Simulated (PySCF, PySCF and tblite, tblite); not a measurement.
# C₃H₇BF₂O₂: conformers and averaged spectra, part 4 of 4

PySCF and tblite. Atoms count from 0.

## Step 12: Boltzmann average: properties at PBE0/pcSseg-1

The job: settings as JSON, then the geometry in Å.

```
{"job": {"study": "conf", "smiles": "OB(O)CCC(F)F", "search": {"seed": 9282, "n_embed": 200, "ff_keep": 30, "window": 3.0, "nmax": 10, "temps": [200, 250, 298.15, 350, 400], "t_ref": 298.15, "order": 0.0005}, "level": {"nmr": {"xc": "PBE0", "basis": "pcSseg-1"}}, "kind": "conf"}, "charge": 0, "multiplicity": 1}
O     -2.202184    -1.903401     0.482473
B     -1.567863    -0.705865     0.375443
O     -2.264792     0.410561     0.649025
C     -0.034017    -0.575677    -0.082972
C      0.532070     0.833829     0.088724
C      1.971094     0.916086    -0.384735
F      2.788051     0.158714     0.393350
F      2.445316     2.185176    -0.293077
H     -1.690868    -2.686872     0.290187
H     -3.174012     0.255667     0.909144
H      0.589487    -1.274626     0.479941
H      0.052391    -0.865988    -1.134166
H      0.496129     1.124748     1.139104
H     -0.058383     1.550652    -0.481048
H      2.113168     0.584985    -1.425896
```

What it wrote:

```text
conformer  sym    E(xTB)   E(DFT)   G(298.15 K)  weight  dipole/D
    1     C1      0.000    0.161    0.000   0.7131    3.275
    2     C1      0.250    0.000    0.600   0.2589    1.536
    3     C1      1.331    3.049    2.614   0.0086    4.859
    4     C1      0.626    3.302    3.586   0.0017    2.759
    5     C1      0.921    2.662    2.705   0.0074    4.759
    6     C1      1.682    2.716    3.029   0.0043    2.514
    7     C1      1.979    2.756    2.831   0.0060    4.598

mean shielding (ppm) by class
class atoms           200 K      250 K   298.15 K      350 K      400 K
  0 O  0,2          211.589     211.58    211.609    211.674    211.759
  1 B  1              71.27     71.274     71.279     71.285     71.293
  2 C  3            176.357    176.394    176.432    176.478    176.524
  3 C  4            152.772    152.763    152.759    152.758    152.758
  4 C  5             61.765     61.807     61.839      61.87     61.897
  5 F  6,7          308.944     308.98    309.035    309.114    309.203
  6 H  8,9           27.555     27.561     27.572     27.589      27.61
  7 H  10,11         31.023     31.019     31.013     31.006     30.997
  8 H  12,13         29.747     29.746     29.747     29.749     29.751
  9 H  14             25.72     25.714     25.707       25.7     25.693
```

Run time: 3.9 min. Hardware: 1 thread of Intel Xeon Platinum 8259CL at 2.50GHz, shared host. This counts the runs that the step sums up.

The search (ETKDG and KDG, UFF, GFN2-xTB) embedded 200 structures, kept 46 distinct ones after the force field and 10 after xTB; 7 were carried on (window 3.0 kcal/mol at the search's own energies). Energies: PBE0/pcSseg-1 with D3(BJ).

The conformers at 298 K:

```
no.  group  mirror pair  ΔE xTB  ΔE DFT    ΔG  weight (%)  μ (D)  H8–O0–B1–O2 (°)  O0–B1–O2–H9 (°)  O0–B1–C3–C4 (°)  B1–C3–C4–C5 (°)     A, B, C (GHz)
  1     C1          yes    0.00    0.16  0.00        71.3   3.27             -180                0             -170             -179  4.75, 0.81, 0.72
  2     C1          yes    0.25    0.00  0.60        25.9   1.54             -175                2              -93               56  2.99, 1.44, 1.33
  3     C1          yes    1.33    3.05  2.61         0.9   4.86               -1                1                2             -177  4.75, 0.81, 0.73
  4     C1          yes    0.63    3.30  3.59         0.2   2.76                3               -4              111              -58  3.45, 1.22, 1.13
  5     C1          yes    0.92    2.66  2.71         0.7   4.76               -1               -1              175               66  3.92, 1.01, 0.95
  6     C1          yes    1.68    2.72  3.03         0.4   2.51               -3                4             -135               66  3.09, 1.31, 1.30
  7     C1           no    1.98    2.76  2.83         0.6   4.60                0                0              176              179  4.27, 0.86, 0.82
```

Energies in kcal/mol. ΔG holds xTB vibrations and rotation, symmetry numbers and mirror pairs.

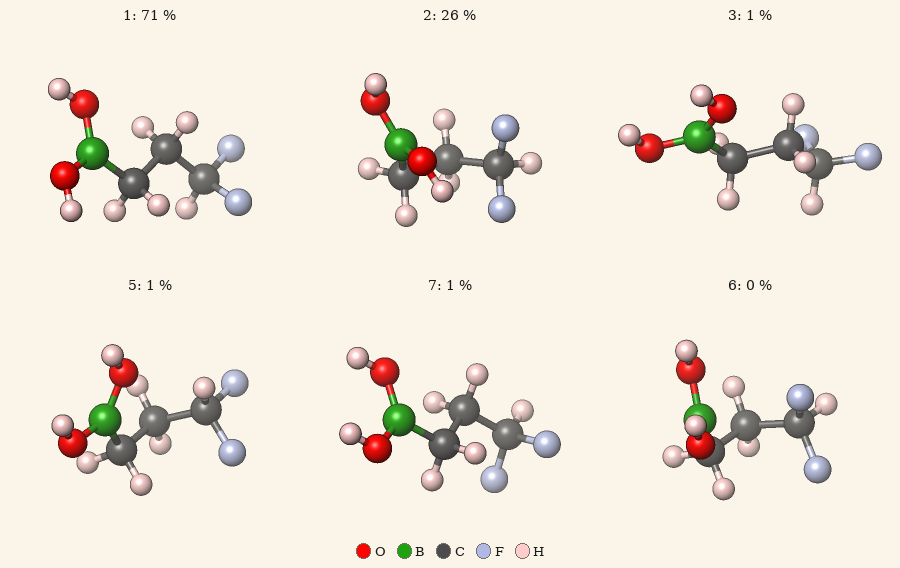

Conformers, most populated first.

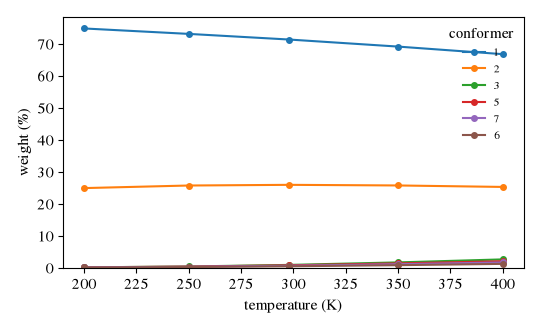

Weights against temperature.

Other ways of weighting, at the same temperature:

```
                                  scheme    1   2   3   5   7   6  mean μ (D)
                         DFT free energy   71  26   1   1   1   0        2.85
            DFT energy, symmetry counted   42  56   0   1   0   1        2.32
                        DFT energy alone   42  55   0   1   1   1        2.33
            xTB energy, symmetry counted   42  27   4   9   1   2        2.92
                         xTB free energy   58  11  10   9   1   2        3.33
                   lowest conformer only  100   0   0   0   0   0        3.27
                           equal weights   14  14  14  14  14  14        3.47
conformers found from three starts alone    0   0  49  42   0   0        4.62
```

Shifts against references run at the same level (17O H2O 336.1, 13C TMS 186.9, 19F CFCl3 170.9, 1H TMS 31.72, 11B BF3·OEt2 100.1 ppm of shielding), by class of atoms, at 298 K:

```
   atoms                          environment   no. 1   no. 2   no. 3  average
      C5                 sp3 CH bonded to 2 F   126.0   122.7   126.2    125.1
      C4                              sp3 CH2    33.9    35.0    34.2     34.2
      C3                  sp3 CH2 bonded to B    11.1     9.0    10.9     10.5
     H14  hydrogen on an sp3 CH bonded to 2 F    5.90    6.30    5.92     6.01
  H8, H9    hydrogen on an oxygen bonded to B    4.13    4.25    3.46     4.14
H12, H13               hydrogen on an sp3 CH2    1.95    2.04    1.86     1.97
H10, H11   hydrogen on an sp3 CH2 bonded to B    0.65    0.82    0.86     0.70
  O0, O2                oxygen bonded to B, H   123.5   127.4   121.0    124.5
      B1               boron bonded to C, 2 O    28.9    28.6    28.5     28.8
  F6, F7              fluorine of a CF2 group  -137.9  -138.2  -138.3   -138.1
```

Effective distances for nuclear Overhauser effects, ⟨r⁻⁶⟩^(−1/6) over all pairs of two classes (Å): H10···H12 2.64; H12···H14 2.66; H10···H14 2.85; H8···H10 3.09; H8···H12 4.05; H8···H14 5.06.

## Step 13: What came out

This closing draws on all 4 parts.

| quantity | value |
| --- | --- |
| conformers | 7; the first in weight is no. 1 (C1), 71 % at 298 K |
| root-mean-square dipole | 2.97 D |
| averaged 13C shifts (PBE0/pcSseg-1) | 125.1, 34.2, 10.5 ppm |
| averaged 1H shifts (PBE0/pcSseg-1) | 6.01, 4.14, 1.97, 0.70 ppm |
| averaged 19F shifts (PBE0/pcSseg-1) | -138.1 ppm |

At 298 K conformer 1 holds 71 % of the ensemble (75 % at 200 K, 67 % at 400 K). It is not the lowest in DFT energy (no. 2 is): thermal terms favour it. xTB puts no. 1 lowest, DFT no. 2. Among conformers over 5 %, H14 differs by 0.40 ppm, while the average moves by 0.03 ppm from 200 to 400 K. Protons on O, N, S or Se exchange and bind to solvent, so their values hold for the lone molecule only.
